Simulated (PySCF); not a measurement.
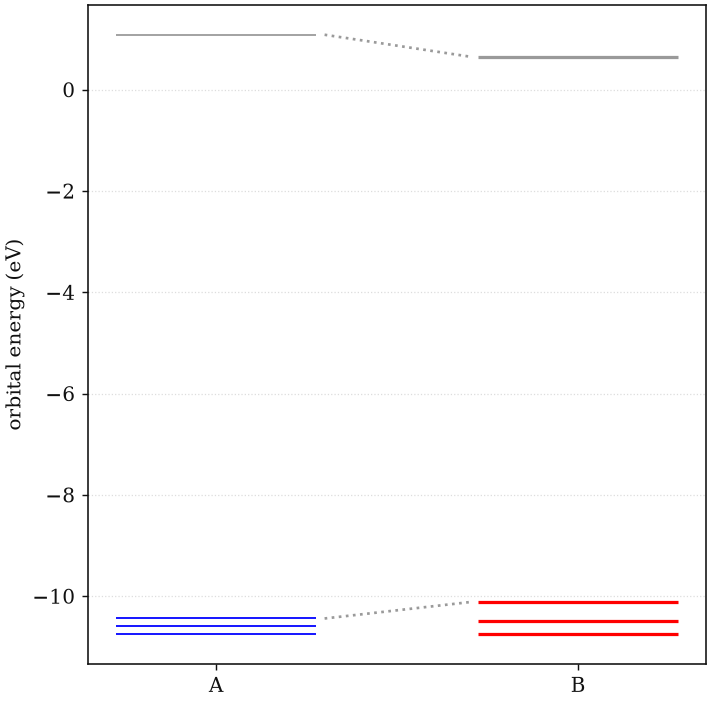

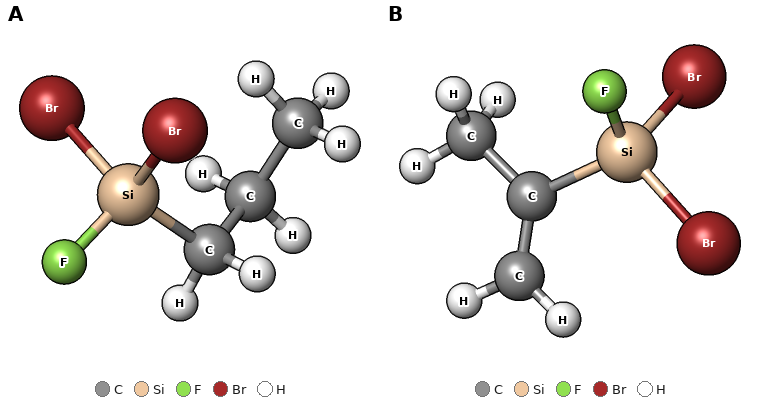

Related molecules: A is C₃H₇Br₂FSi, SMILES CCC[Si](F)(Br)Br; B is C₃H₅Br₂FSi, SMILES C=C(C)[Si](F)(Br)Br. Frontier orbital energies, ωB97X-D/def2-SVPD in PySCF 2.14.0, at a GFN2-xTB geometry (no frequency check); drawn are at most three filled levels and, in grey, the LUMO with any level within 0.03 eV of it; dotted lines join the HOMOs and the LUMOs.

Question: What does the change do to the frontier levels?

Answer: From A to B the HOMO rises by 0.32 eV and the LUMO falls by 0.43 eV, so the separation goes from 11.53 to 10.77 eV.

Limits of at least one run: empty levels above zero depend strongly on the basis; one conformer of a flexible molecule; spin-orbit coupling is left out, and with Br it can shift these levels and split any degenerate set; the tight-binding geometry is rougher than a DFT one and adds to the error.

Time and hardware: of two timed runs behind this (TDDFT wB97X-D/def2-SVPD; inputs of 12 to 14 atoms), the shorter took 2.2 min of wall time and the longer 2.7 min, on one thread of Arm Neoverse N1. The hosts were shared with other jobs, which can slow a run.
